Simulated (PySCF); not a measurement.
C₅H₁₀Si

| atom | x (Å) | y (Å) | z (Å) |
| --- | --- | --- | --- |
| C | 2.0560 | -0.8841 | 0.3938 |
| C | 2.2054 | 0.5258 | -0.0682 |
| C | 0.8971 | 0.0669 | 0.5132 |
| Si | -0.5897 | -0.1438 | -0.6073 |
| C | -2.2736 | -0.5092 | 0.1495 |
| C | -2.1075 | 0.9375 | -0.3451 |
| H | 2.0070 | -1.6624 | -0.3534 |
| H | 2.5668 | -1.1884 | 1.2955 |
| H | 2.2567 | 0.7100 | -1.1310 |
| H | 2.8202 | 1.1958 | 0.5146 |
| H | 0.6868 | 0.4181 | 1.5167 |
| H | -0.3067 | -0.6351 | -1.9491 |
| H | -2.9926 | -1.1058 | -0.3922 |
| H | -2.3872 | -0.6318 | 1.2173 |
| H | -2.1200 | 1.7008 | 0.4197 |
| H | -2.7264 | 1.2147 | -1.1855 |

Geometry: GFN2-xTB.

All numbers below come from CAM-B3LYP/def2-SVPD, SCF density, gas phase (PySCF).

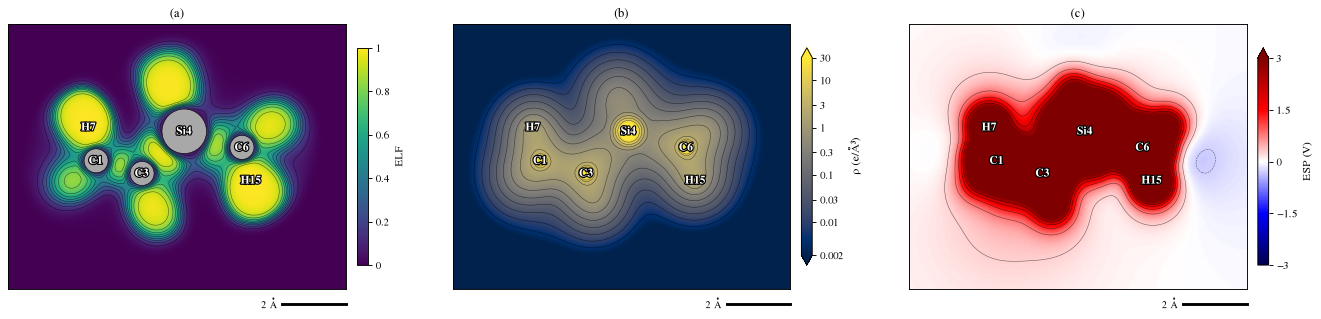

Figure 1. (a) electron localisation function; (b) electron density; (c) molecular electrostatic potential on the plane of atoms C3, Si4 and C6. Grey discs cover the atomic cores in the ELF map.

> What do the fields say about this system?

The section cuts through C, Si and H sites.
C–C (1.50 Å): the density is about 1.6 e/Å³ at the midpoint; the ELF peaks at about 0.85 between the atoms, as expected for localised, covalent bonding.
C–Si (1.87 Å): ρ at the midpoint is about 0.96 e/Å³; the ELF peaks at about 0.95 between the atoms; localised, covalent bonding.
C–H (1.08 Å): the density is about 2 e/Å³ at the midpoint; the ELF climbs to about 1 towards the hydrogen, as it does in any bond to H: an ordinary covalent bond to hydrogen.
In this plane, outside the dense part of the molecule, the potential is most negative (−0.3 V) near H16, which lies off the plane.

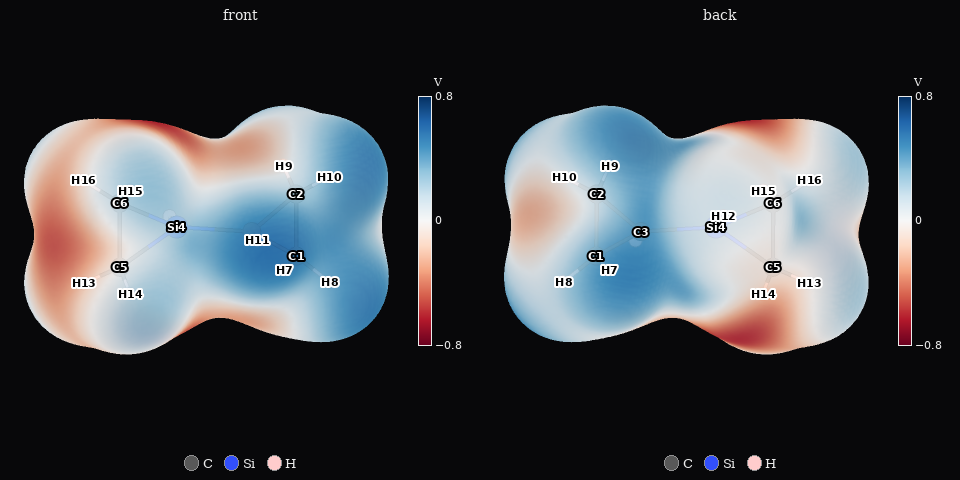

Figure 2. The molecular electrostatic potential painted on the density surface at 0.001 e/bohr³, seen from the front and from behind; the colour scale runs from red (negative) to blue (positive).

> Where is the surface potential most negative and most positive?

The most negative region (about −0.6 V, or −14 kcal/mol for a unit charge) lies over C5 and C6, the most positive (about +0.6 V, or +14 kcal/mol for a unit charge) over H8, H10 and H11.

> How polar is the molecule by this calculation?

Its dipole moment is 1.00 D.

The TDDFT CAM-B3LYP/def2-SVPD run behind this (16 atoms in its input) took 45 s on one thread of Arm Neoverse V1, with a peak memory of 0.93 GiB. The host was shared, so the time is rough.
